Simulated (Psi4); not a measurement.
## Single-point calculation of GaClF

System: GaClF, multiplicity 2.
Method: MP2/def2-TZVP, UHF (Psi4 1.11).

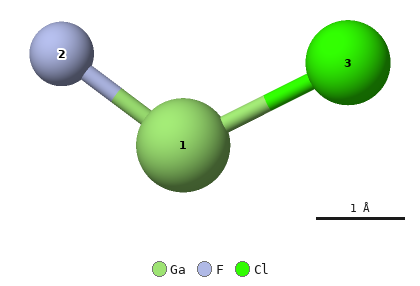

Figure 1. The structure as given in the input (ball-and-stick view, seen on its broad side; atoms are numbered from 1 in the order of the input). Sticks mark near contacts. Bond lengths as drawn: Cl–Ga 2.12 Å and F–Ga 1.74 Å.

**The input (job.inp)**
```
memory 1600 MB

molecule {
  0 2
  Ga
  F 1 R2
  Cl 1 R3 2 A3

  R2 = 1.743249
  R3 = 2.116976
  A3 = 116.88196
  symmetry c1
}

set {
  basis def2-TZVP
  reference uhf
  num_frozen_docc 15
}

E, wfn = energy('mp2', return_wfn=True)
print_variables()
```

Machine: 1 thread of Intel Xeon (Granite Rapids), 64 GiB of memory available, shared host.

Command:
```bash
psi4 -i job.inp -o job.out -n 1
```

**Log**
```
Psi4 1.11 release

    SCF Algorithm Type (re)set to DF.

   => Loading Basis Set <=

    Name: DEF2-TZVP
    Role: ORBITAL
    Keyword: BASIS

         ---------------------------------------------------------
                                   SCF
                              UHF Reference
                        1 Threads,   1525 MiB Core
         ---------------------------------------------------------

  ==> Geometry <==

    Molecular point group: c1
    Full point group: Cs

    Geometry (in Angstrom), charge = 0, multiplicity = 2:

       Center              X                  Y                   Z               Mass
    ------------   -----------------  -----------------  -----------------  -----------------
         GA           0.537287065226    -0.002874063182     0.000000000000    68.925573500000
         F            0.537287065226    -1.746123063182     0.000000000000    18.998403162730
         CL          -1.350928376567     0.954324886855     0.000000000000    34.968852682000

  Running in c1 symmetry.

  Rotational constants: A =      0.63678  B =      0.11054  C =      0.09419 [cm^-1]
  Rotational constants: A =  19090.31117  B =   3313.95894  C =   2823.77007 [MHz]
  Nuclear repulsion =  240.997019594772866

  Charge       = 0
  Multiplicity = 2
  Electrons    = 57
  Nalpha       = 29
  Nbeta        = 28

  ==> Algorithm <==

  SCF Algorithm Type is DF.
  DIIS enabled.
  MOM disabled.
  Fractional occupation disabled.
  Guess Type is SAD.
  Energy threshold   = 1.00e-08
  Density threshold  = 1.00e-08
  Integral threshold = 1.00e-12

  ==> Primary Basis <==

  Basis Set: DEF2-TZVP
    Blend: DEF2-TZVP
    Number of shells: 40
    Number of basis functions: 116
    Number of Cartesian functions: 133
    Spherical Harmonics?: true
    Max angular momentum: 3

   => Loading Basis Set <=

    Name: (DEF2-TZVP AUX)
    Role: JKFIT
    Keyword: DF_BASIS_SCF

  ==> Integral Setup <==

  DFHelper Memory: AOs need 0.050 GiB; user supplied 1.118 GiB.
  SCF_SUBTYPE=INCORE selected. In-core MEM_DF algorithm will be used.
  Using in-core AOs.

  ==> MemDFJK: Density-Fitted J/K Matrices <==

    J tasked:                   Yes
    K tasked:                   Yes
    wK tasked:                   No
    Memory [MiB]:              1144
    Algorithm:                 Core
    Schwarz Cutoff:           1E-12
    Mask sparsity (%):       4.0131
    Fitting Condition:        1E-10

   => Auxiliary Basis Set <=

  Basis Set: (DEF2-TZVP AUX)
    Blend: DEF2-UNIVERSAL-JKFIT
    Number of shells: 123
    Number of basis functions: 471
    Number of Cartesian functions: 619
    Spherical Harmonics?: true
    Max angular momentum: 5

  Minimum eigenvalue in the overlap matrix is 9.0262142113E-03.
  Reciprocal condition number of the overlap matrix is 2.2131526764E-03.
    Using symmetric orthogonalization.

  ==> Pre-Iterations <==

  SCF Guess: Superposition of Atomic Densities via on-the-fly atomic UHF (no occupation information).

   -------------------------
    Irrep   Nso     Nmo
   -------------------------
     A        116     116
   -------------------------
    Total     116     116
   -------------------------

  ==> Iterations <==

                           Total Energy        Delta E     RMS |[F,P]|

   @DF-UHF iter SAD: -2477.75007977820678   -2.47775e+03   0.00000e+00
   @DF-UHF iter   1: -2480.80646079461485   -3.05638e+00   2.50741e-02 ADIIS/DIIS
   @DF-UHF iter   2: -2480.80813985075065   -1.67906e-03   2.83023e-02 ADIIS/DIIS
   @DF-UHF iter   3: -2482.31667093820852   -1.50853e+00   1.17569e-03 ADIIS/DIIS
   @DF-UHF iter   4: -2482.32564322014832   -8.97228e-03   3.73662e-04 ADIIS/DIIS
   @DF-UHF iter   5: -2482.32700187872206   -1.35866e-03   1.49442e-04 ADIIS/DIIS
   @DF-UHF iter   6: -2482.32746136702099   -4.59488e-04   6.93560e-05 DIIS
   @DF-UHF iter   7: -2482.32759613205599   -1.34765e-04   3.85669e-05 DIIS
   @DF-UHF iter   8: -2482.32763967296751   -4.35409e-05   1.71358e-05 DIIS
   @DF-UHF iter   9: -2482.32764930672602   -9.63376e-06   5.03284e-06 DIIS
   @DF-UHF iter  10: -2482.32764993658748   -6.29861e-07   1.26953e-06 DIIS
   @DF-UHF iter  11: -2482.32764997776030   -4.11728e-08   4.85322e-07 DIIS
   @DF-UHF iter  12: -2482.32764998322637   -5.46606e-09   1.70219e-07 DIIS
   @DF-UHF iter  13: -2482.32764998382254   -5.96174e-10   6.33111e-08 DIIS
   @DF-UHF iter  14: -2482.32764998390576   -8.32188e-11   2.77964e-08 DIIS
   @DF-UHF iter  15: -2482.32764998391713   -1.13687e-11   1.07755e-08 DIIS
   @DF-UHF iter  16: -2482.32764998392031   -3.18323e-12   3.47275e-09 DIIS
  Energy and wave function converged.

  ==> Post-Iterations <==

   @Spin Contamination Metric:   5.443155746E-03
   @S^2 Expected:                7.500000000E-01
   @S^2 Observed:                7.554431557E-01
   @S   Expected:                5.000000000E-01
   @S   Observed:                5.000000000E-01

    Orbital Energies [Eh]
    ---------------------

    Alpha Occupied:

       1A   -378.875033     2A   -104.833129     3A    -48.223557
       4A    -42.551753     5A    -42.550386     6A    -42.548695
       7A    -26.251693     8A    -10.562432     9A     -8.031758
      10A     -8.027485    11A     -8.027399    12A     -6.457631
      13A     -4.551277    14A     -4.548778    15A     -4.544122
      16A     -1.540579    17A     -1.267290    18A     -1.260816
      19A     -1.259936    20A     -1.258135    21A     -1.252058
      22A     -1.089518    23A     -0.682211    24A     -0.620624
      25A     -0.612507    26A     -0.564724    27A     -0.479974
      28A     -0.479315    29A     -0.370515

    Alpha Virtual:

      30A      0.026635    31A      0.118437    32A      0.125944
      33A      0.249894    34A      0.280493    35A      0.280781
      36A      0.305968    37A      0.309329    38A      0.337926
      39A      0.345698    40A      0.370409    41A      0.462319
      42A      0.513118    43A      0.526095    44A      0.557005
      45A      0.640144    46A      0.644090    47A      0.714305
      48A      0.731192    49A      0.764338    50A      0.788380
      51A      0.852667    52A      0.907071    53A      0.949276
      54A      0.970249    55A      0.989701    56A      1.058673
      57A      1.074437    58A      1.099857    59A      1.122085
      60A      1.144447    61A      1.189513    62A      1.232882
      63A      1.311825    64A      1.332098    65A      1.373950
      66A      1.505110    67A      2.112312    68A      2.116908
      69A      2.184467    70A      2.198830    71A      2.231523
      72A      2.337733    73A      2.359574    74A      2.392029
      75A      2.405553    76A      2.408523    77A      2.430935
      78A      2.437949    79A      2.454254    80A      2.518492
      81A      2.528791    82A      2.547436    83A      2.580427
      84A      2.584028    85A      2.586670    86A      2.660472
      87A      2.705266    88A      2.799821    89A      2.895592
      90A      2.997310    91A      3.198074    92A      3.660236
      93A      3.744912    94A      3.773925    95A      3.822700
      96A      3.960151    97A      4.357916    98A      4.689419
      99A      5.659460   100A      7.437363   101A      7.437520
     102A      7.437690   103A      7.440610   104A      7.450912
     105A      7.460799   106A      7.499693   107A      8.940465
     108A      8.946377   109A      9.156500   110A      9.182518
     111A      9.433616   112A     11.498227   113A     11.507886
     114A     11.820681   115A     25.584808   116A     58.627113

    Beta Occupied:

       1A   -378.872475     2A   -104.831070     3A    -48.221360
       4A    -42.551666     5A    -42.548754     6A    -42.547784
       7A    -26.247141     8A    -10.560361     9A     -8.026472
      10A     -8.026390    11A     -8.023945    12A     -6.450336
      13A     -4.548134    14A     -4.544916    15A     -4.541330
      16A     -1.527134    17A     -1.264087    18A     -1.259384
      19A     -1.257813    20A     -1.255241    21A     -1.249105
      22A     -1.074359    23A     -0.651601    24A     -0.609903
      25A     -0.608111    26A     -0.528424    27A     -0.477198
      28A     -0.473310

    Beta Virtual:

      29A     -0.009116    30A      0.066374    31A      0.139625
      32A      0.151868    33A      0.283714    34A      0.295088
      35A      0.296377    36A      0.315863    37A      0.332239
      38A      0.355071    39A      0.368613    40A      0.397470
      41A      0.478499    42A      0.519650    43A      0.538725
      44A      0.579521    45A      0.642867    46A      0.646829
      47A      0.721636    48A      0.745737    49A      0.772327
      50A      0.798696    51A      0.859772    52A      0.920070
      53A      0.966898    54A      0.987956    55A      1.006780
      56A      1.081997    57A      1.099357    58A      1.119119
      59A      1.140360    60A      1.150885    61A      1.202081
      62A      1.241315    63A      1.324181    64A      1.350460
      65A      1.384416    66A      1.516633    67A      2.113774
      68A      2.118606    69A      2.190460    70A      2.205198
      71A      2.239141    72A      2.339576    73A      2.362150
      74A      2.398847    75A      2.406644    76A      2.410511
      77A      2.438872    78A      2.442820    79A      2.463735
      80A      2.523478    81A      2.538226    82A      2.557670
      83A      2.588453    84A      2.590624    85A      2.591609
      86A      2.667305    87A      2.712899    88A      2.805345
      89A      2.903547    90A      3.006212    91A      3.204853
      92A      3.668846    93A      3.770453    94A      3.775903
      95A      3.827738    96A      3.969002    97A      4.362708
      98A      4.695924    99A      5.666177   100A      7.437763
     101A      7.438066   102A      7.440956   103A      7.443569
     104A      7.454970   105A      7.465586   106A      7.504658
     107A      8.943222   108A      8.949075   109A      9.163745
     110A      9.191192   111A      9.442890   112A     11.498998
     113A     11.509557   114A     11.826560   115A     25.587503
     116A     58.629785

    Final Occupation by Irrep:
              A
    DOCC [    28 ]
    SOCC [     1 ]
    NA   [    29 ]
    NB   [    28 ]

  @DF-UHF Final Energy: -2482.32764998392031

   => Energetics <=

    Nuclear Repulsion Energy =            240.9970195947728655
    One-Electron Energy =               -3940.5482087334730750
    Two-Electron Energy =                1217.2235391547801555
    Total Energy =                      -2482.3276499839198550

  UHF NO Occupations:
  HONO-2 :   27  A 1.9995434
  HONO-1 :   28  A 1.9982978
  HONO-0 :   29  A 1.0000000
  LUNO+0 :   30  A 0.0017022
  LUNO+1 :   31  A 0.0004566
  LUNO+2 :   32  A 0.0002972
  LUNO+3 :   33  A 0.0000853

Computation Completed

Properties will be evaluated at   0.000000,   0.000000,   0.000000 [a0]

Properties computed using the SCF density matrix

 Multipole Moments:

 ------------------------------------------------------------------------------------
     Multipole            Electronic (a.u.)      Nuclear  (a.u.)        Total (a.u.)
 ------------------------------------------------------------------------------------

 L = 1.  Multiply by 2.5417464519 to convert [e a0] to [Debye]
 Dipole X            :          3.4619871           -2.7860228            0.6759643
 Dipole Y            :         -0.1501615            0.7923991            0.6422376
 Dipole Z            :          0.0000000            0.0000000            0.0000000
 Magnitude           :                                                    0.9324145

 ------------------------------------------------------------------------------------

	total time  =          2 seconds =       0.03 minutes

  //>>>>>>>>>>>>>>>>>>>>>>>>>>>>>>>>>>>//
  //               DFMP2               //
  //<<<<<<<<<<<<<<<<<<<<<<<<<<<<<<<<<<<//

   => Loading Basis Set <=

    Name: (DEF2-TZVP AUX)
    Role: RIFIT
    Keyword: DF_BASIS_MP2

	 --------------------------------------------------------
	                          DF-MP2
	      2nd-Order Density-Fitted Moller-Plesset Theory
	              UMP2 Wavefunction,   1 Threads

	 --------------------------------------------------------

	 --------------------------------------------------------
	                 NBF =   116, NAUX =   348
	 --------------------------------------------------------
	   CLASS    FOCC     OCC    AOCC    AVIR     VIR    FVIR
	   ALPHA      15      29      14      87      87       0
	    BETA      15      28      13      88      88       0
	 --------------------------------------------------------

	-----------------------------------------------------------
	 ==================> DF-MP2 Energies <====================
	-----------------------------------------------------------
	 Reference Energy          =   -2482.3276499839203098 [Eh]
	 Singles Energy            =      -0.0000000000000000 [Eh]
	 Same-Spin Energy          =      -0.1800669240839043 [Eh]
	 Opposite-Spin Energy      =      -0.4498806509952637 [Eh]
	 Correlation Energy        =      -0.6299475750791680 [Eh]
	 Total Energy              =   -2482.9575975589996233 [Eh]
	-----------------------------------------------------------
	 ================> DF-SCS-MP2 Energies <==================
	-----------------------------------------------------------
	 SCS Same-Spin Scale       =       0.3333333333333333 [-]
	 SCS Opposite-Spin Scale   =       1.2000000000000000 [-]
	 SCS Same-Spin Energy      =      -0.0600223080279681 [Eh]
	 SCS Opposite-Spin Energy  =      -0.5398567811943165 [Eh]
	 SCS Correlation Energy    =      -0.5998790892222845 [Eh]
	 SCS Total Energy          =   -2482.9275290731425230 [Eh]
	-----------------------------------------------------------

	total time  =          0 seconds =       0.00 minutes

  Variable Map:
  ----------------------------------------------------------------------------
  "CURRENT CORRELATION ENERGY"           =>      -0.629947575079
  "CURRENT ENERGY"                       =>   -2482.957597559000
  "CURRENT REFERENCE ENERGY"             =>   -2482.327649983920
  "CUSTOM SCS-MP2 CORRELATION ENERGY"    =>      -0.599879089222
  "CUSTOM SCS-MP2 TOTAL ENERGY"          =>   -2482.927529073143
  "DD SOLVATION ENERGY"                  =>       0.000000000000
  "HF KINETIC ENERGY"                    =>    2482.312357492759
  "HF POTENTIAL ENERGY"                  =>   -4964.640007476679
  "HF TOTAL ENERGY"                      =>   -2482.327649983920
  "HF VIRIAL RATIO"                      =>       2.000006160583
  "MP2 CORRELATION ENERGY"               =>      -0.629947575079
  "MP2 DOUBLES ENERGY"                   =>      -0.629947575079
  "MP2 OPPOSITE-SPIN CORRELATION ENERGY" =>      -0.449880650995
  "MP2 SAME-SPIN CORRELATION ENERGY"     =>      -0.180066924084
  "MP2 SINGLES ENERGY"                   =>      -0.000000000000
  "MP2 TOTAL ENERGY"                     =>   -2482.957597559000
  "NUCLEAR REPULSION ENERGY"             =>     240.997019594773
  "ONE-ELECTRON ENERGY"                  =>   -3940.548208733473
  "PCM POLARIZATION ENERGY"              =>       0.000000000000
  "PE ENERGY"                            =>       0.000000000000
  "SCF ITERATION ENERGY"                 =>   -2482.327649983920
  "SCF ITERATIONS"                       =>      16.000000000000
  "SCF TOTAL ENERGY"                     =>   -2482.327649983920
  "SCS-MP2 CORRELATION ENERGY"           =>      -0.599879089222
  "SCS-MP2 TOTAL ENERGY"                 =>   -2482.927529073143
  "TWO-ELECTRON ENERGY"                  =>    1217.223539154780

  Array Variable Map:
  ----------------------------------------------------------------------------
  "CURRENT DIPOLE"                       =>       0.675964256587 ... 0.000000000000 1 by 3
  "SCF DIPOLE"                           =>       0.675964256587 ... 0.000000000000 1 by 3
  "SCF TOTAL ENERGIES"                   =>   -2477.750079778207 ... -2482.327649983920 1 by 17

    Psi4 run time: 0:00:02.20
```

**Results in brief**

```csv
quantity,value
outcome,converged
total energy,−2482.957598 hartree
SCF energy,−2482.327650 hartree
MP2 energy,−2482.957598 hartree
correlation energy,−0.629948 hartree
basis functions,116
⟨S²⟩,0.755
wall time,3.3 s
peak memory,0.27 GiB
```
